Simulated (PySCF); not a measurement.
**Geometry relaxation of H$_{2}$**

- system: H$_{2}$
- method: RKS PBE0-D4/def2-TZVP, density fitting (PySCF 2.14.0)

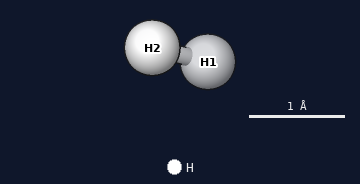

*The structure as given in the input (ball-and-stick view, seen at an oblique angle; atoms are numbered from 1 in the order of the input).*

## Results in brief

| quantity | value |
| --- | --- |
| outcome | converged |
| total energy | −31.7908 eV |
| largest force (length of the vector) | 0.002 eV/Å |
| hardware | 4 threads of Arm Neoverse V1, 23 GiB of memory available, shared host |
| wall time | 1 s (CPU time 1.1 s) |
| peak memory | 0.16 GiB |

## The input
```python
import json, numpy as np
from pyscf import gto, scf, dft, mp, cc
EV, BOHR = 27.211386245988, 0.529177210903
mol = gto.M(atom="""
H 0.818215 0.633365 -2.276180
H 0.791441 -0.010574 -2.652051
""", basis="def2-tzvp", charge=0, spin=0, max_memory=8670, verbose=0)
def mean_field(mol, dm=None):
    mf = dft.RKS(mol, xc="pbe0").density_fit()
    mf.conv_tol = 1e-9; mf.grids.level = 4
    mf.kernel(dm0=dm)
    if not mf.converged: mf = mf.newton().run(mf.mo_coeff, mf.mo_occ)
    assert mf.converged
    return mf
def d4(mol):
    from pyscf.dispersion.dftd4 import DFTD4Dispersion
    real = gto.M(atom=[(mol.atom_pure_symbol(i), mol.atom_coord(i)) for i in range(2)], unit='B', charge=mol.charge, spin=None, basis='def2-svp', verbose=0)
    r = DFTD4Dispersion(real, xc="pbe0", atm=True).get_dispersion(grad=True); return r["energy"], r["gradient"]
def energy_and_gradient(mol, dm=None):
    mf = mean_field(mol, dm); e, g = d4(mol)
    return mf, (mf.e_tot + e) * EV, (mf.nuc_grad_method().kernel()[:2] + g) * EV / BOHR
out = {}
# rational-function steps on a BFGS-updated Hessian; the first Hessian (eV/A^2) comes from GFN2-xTB
H = np.load("h0.npy"); x = mol.atom_coords(unit="A").ravel(); dm = old = None; trust = 0.2; steps = []
for it in range(90):
    mol.set_geom_(x.reshape(-1, 3), unit="A"); mf, e, g = energy_and_gradient(mol, dm); g = g.ravel(); dm = mf.make_rdm1()
    print(f"relax step {it + 1}: E = {e:.6f} eV, largest force component {abs(g).max():.4f} eV/A", flush=True); steps.append([e, x.reshape(-1, 3).tolist(), (-g).reshape(-1, 3).tolist()])
    if abs(g).max() < 0.008: out['converged'] = True; break
    if old is not None:
        s, z = x - old[0], g - old[1]
        if s @ z > 1e-8: H = H + np.outer(z, z) / (s @ z) - np.outer(H @ s, H @ s) / (s @ H @ s)
        trust = max(0.03, trust / 2) if e > old[2] + 1e-4 else min(0.35, trust * 1.3)
    w, V = np.linalg.eigh(H); w = np.maximum(abs(w), 0.08); f = V.T @ g; M = np.diag(np.append(w, 0.0)); M[-1, :-1] = M[:-1, -1] = f
    dx = V @ (-f / (w - np.linalg.eigvalsh(M)[0])); big = np.linalg.norm(dx.reshape(-1, 3), axis=1).max(); dx *= min(1, trust / big)
    old = (x, g, e); x = x + dx
out.update(energy=e, forces=steps[-1][2], positions=steps[-1][1], steps=steps)
out['s2'] = mf.spin_square()[0]; out['nelec'] = mol.nelec
print(f"Total energy {out['energy']:.6f} eV, <S^2> {out['s2']:.4f}")
json.dump(out, open("out.json", "w"), default=float)
```

Run as:
```bash
OMP_NUM_THREADS=4 python run.py
```

## Output
```
relax step 1: E = -31.790800 eV, largest force component 0.0018 eV/A
Total energy -31.790800 eV, <S^2> 0.0000
```
